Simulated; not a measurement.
AlSbH3: several calculations on one system

### Relaxation

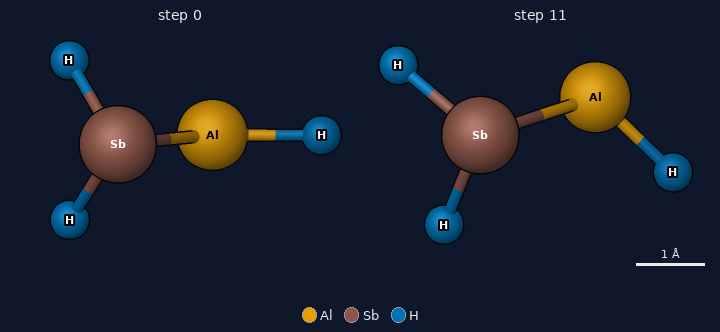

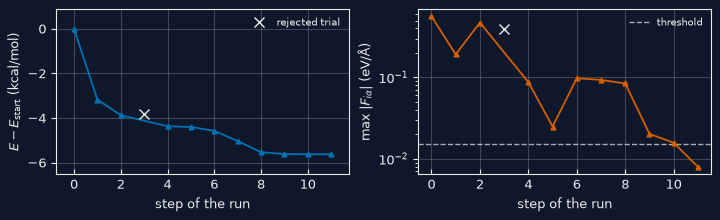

First and last geometry of a relaxation of AlSbH₃ (multiplicity 2), with the history of the run. Style: ball-and-stick. Shown at a tilt.

The run was meant to prepare an end point of a later path (inversion) calculation, from a guessed geometry; whether the relaxed structure still is that end point isn't judged here.

These are results of UKS PBE0/def2-SVP, not measurements. Set-up: collinear spin; force threshold 0.015 eV/Å; at most 40 steps.

Q: What do the curves and the structures tell?

A: It converged. After 10 accepted moves (11 points after the start) the energy has fallen by 5.62 kcal/mol. Largest force component: 0.56 eV/Å at the start, 0.008 eV/Å at the end. The line search rejected the trial step at point 3 of the run, counted from 0. The largest move after the best rigid fit is that of the Al atom, 0.65 Å. Largest moves by element: Al 0.65 Å, H 0.56 Å, Sb 0.23 Å. Some distances before and after: H–Sb 1.755 → 1.715 Å, Al–Sb 2.650 → 2.680 Å. Bond angles that change, for instance: Al–Sb–H 71.5° → 92.0°, Al–Sb–H 71.5° → 86.2°, Sb–Al–H 126.8° → 115.3°. Among other motions, groups turn about Al–Sb by about 70°.

### Relaxation

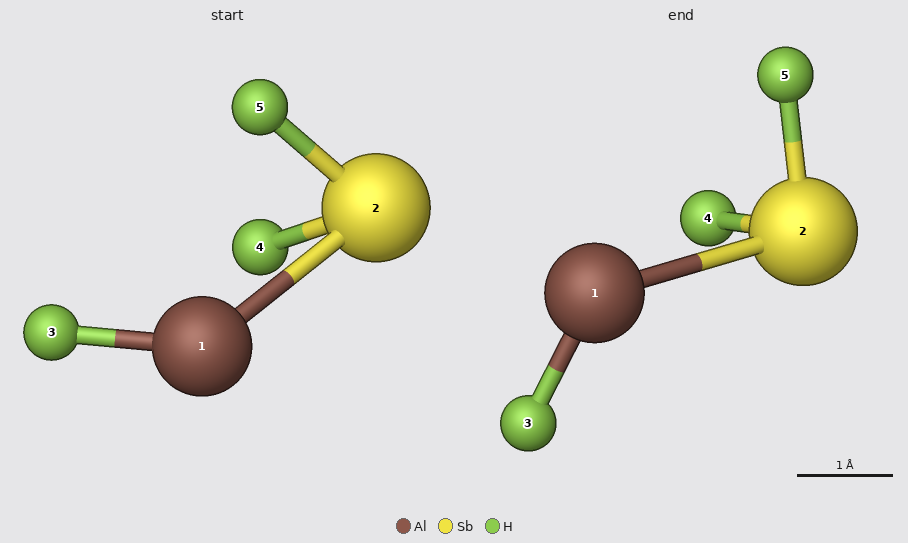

The structure of AlSbH3 (multiplicity 2) before (left) and after (right) a relaxation, at one scale.

The picture is a ball-and-stick view, seen from a free direction.

The run was meant to prepare an end point of a later path (inversion) calculation, from a guessed geometry; whether the relaxed structure still is that end point isn't judged here.

Level of theory: UKS PBE0/def2-SVP. (collinear spin; force threshold 0.015 eV/Å; at most 40 steps)

> Summarise the run.

H3 moves most after the best rigid fit: 1.00 Å. Largest moves by element: H 1.00 Å, Al 0.90 Å, Sb 0.39 Å. Some distances before and after: Sb2–H5 1.755 → 1.715 Å, Sb2–H4 1.756 → 1.721 Å, Al1–Sb2 2.650 → 2.682 Å. Bond angles that change, for instance: Al1–Sb2–H5 71.5° → 92.1°, Al1–Sb2–H4 71.5° → 86.7°, Sb2–Al1–H3 126.8° → 115.6°. Among other motions, groups turn about Al1–Sb2 by about 110°. The energy falls by 6.05 kcal/mol in 18 accepted moves (21 points after the start). The largest force component goes from 0.62 to 0.013 eV/Å. The line search rejected the trial steps at points 8, 12, 19 of the run, counted from 0. The forces were under the threshold at step 5 (counted from 0), but the run went on from there.

### Path

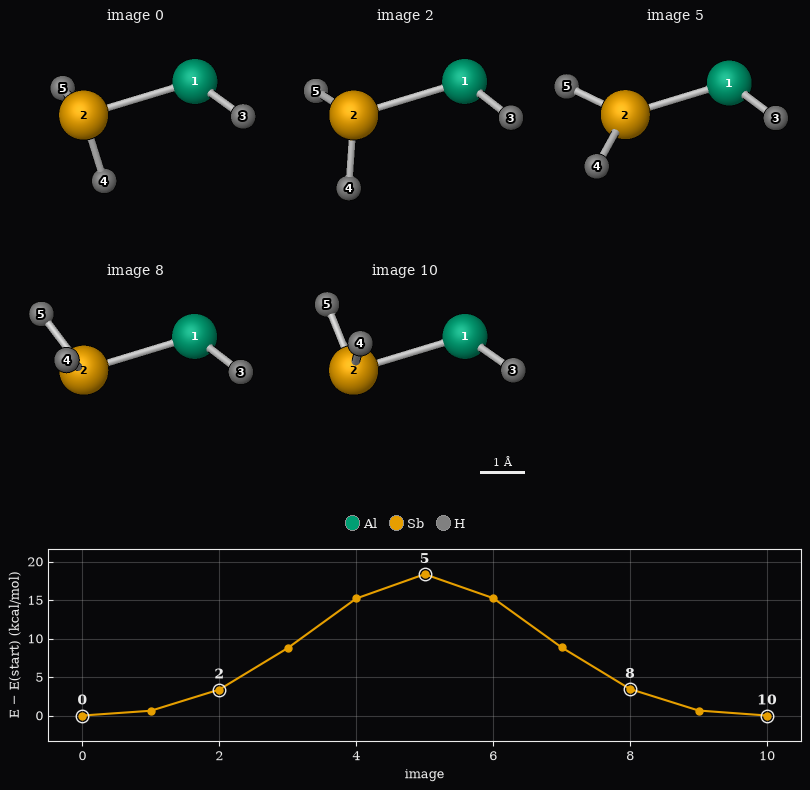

A search for the minimum-energy path of AlSbH₃ (multiplicity 2) by the nudged elastic band. Images are numbered from 0 (start) to 10 (end). The picture is a ball-and-stick view, seen at a tilt.

Computed with UKS PBE0/def2-SVP. Settings: 9 movable images; climbing image; force threshold 0.05 eV/Å; iteration limit 60; starting path by image-dependent pair potential.

Question: Read off the barrier and say what moves.

Answer: The motion is an umbrella inversion at Sb2. No bond forms or breaks between the ends. Bond angles that change up to the highest image, for instance: Al1–Sb2–H4 86.2° → 130.8°, Al1–Sb2–H5 92.0° → 125.3°. The two ends have the same energy, and the highest point, image 5, lies 18.4 kcal/mol above the start. The band converged in 6 iterations. The largest component of the band force went from 1.3 to 0.024 eV/Å. The climbing image converged on the top of the path. Its vibrational analysis gives one imaginary mode (482i cm⁻¹), as a transition state must have.

Wall time of the runs: PBE0/def2-SVP relaxation (2 runs, 5 atoms), 22 to 40 s each; PBE0/def2-SVP vibrational analysis, 38 s; PBE0/def2-SVP path search (5 atoms), 1.8 min. They ran on one thread of Intel Xeon 6975P-C (Granite Rapids). Launch command: `dft run input.yaml --threads 1 --pin off --max-ram 2048MiB --backend cpu --events-out ev --progress --plain --runs-dir out`. The times give a sense of scale, and aren't a controlled comparison. The hosts were shared, and the program was a development build.
